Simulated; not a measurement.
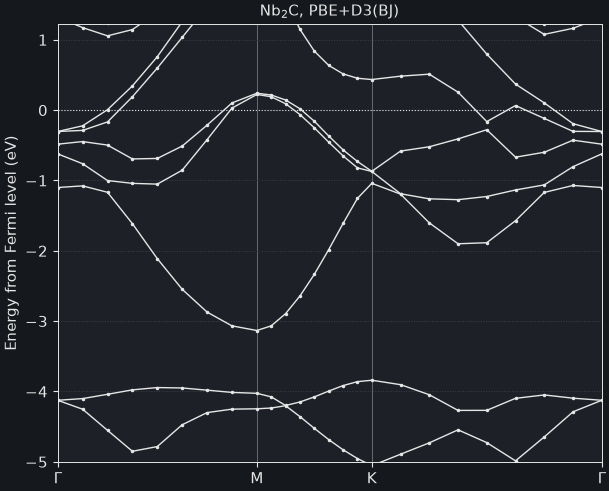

Band structure. Energies are counted from the Fermi level.

Structure: Nb2C (slab), 3 atoms in the cell, M2X type, in a field of 0.35 V/Å along the normal.

Level of theory: DFT PBE+D3(BJ), scalar-relativistic, plane waves, PAW, no spin polarisation, 15×15×1 k mesh, Gaussian smearing of 0.1 eV.

**Metal, semiconductor or insulator?**

A metal: 4 bands cross the Fermi level along this path.

**On which lines of the path do bands cross the Fermi level?**

Bands cross the Fermi level on every line of the path.

Time and hardware: the PBE+D3(BJ) single point behind this (3 atoms in its input) needed 25 s on one thread (processor not recorded). The program was a development build.
